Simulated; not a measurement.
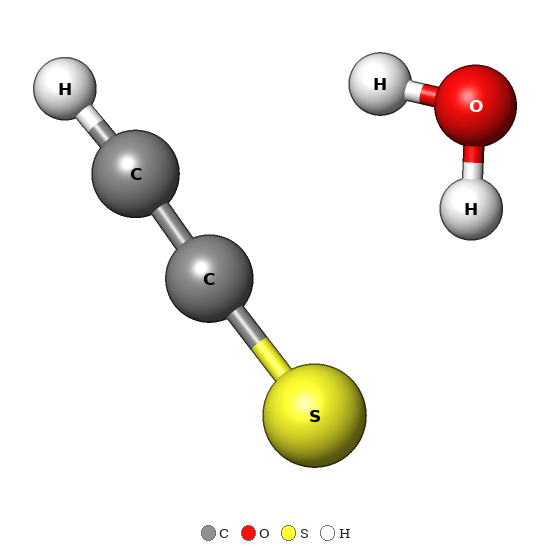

State: charge −1, singlet. The geometry was computed by an optimisation with PBE0-D4/def2-TZVPD. No frequency run is at hand to confirm it as a minimum. Method: RKS PBE0-D4/def2-TZVPPD.

What does the calculation give?

The species is C₂H₃OS⁻.
- HOMO energy (Kohn–Sham orbital): −0.99 eV
- dispersion correction: −11.2 kJ/mol

A run of the PBE0-D4/def2-TZVPPD calculation behind this (7 atoms in its input) took 3.9 s of wall time on 2 threads of Intel Xeon Platinum 8259CL. The host was shared, and the program was a development build.
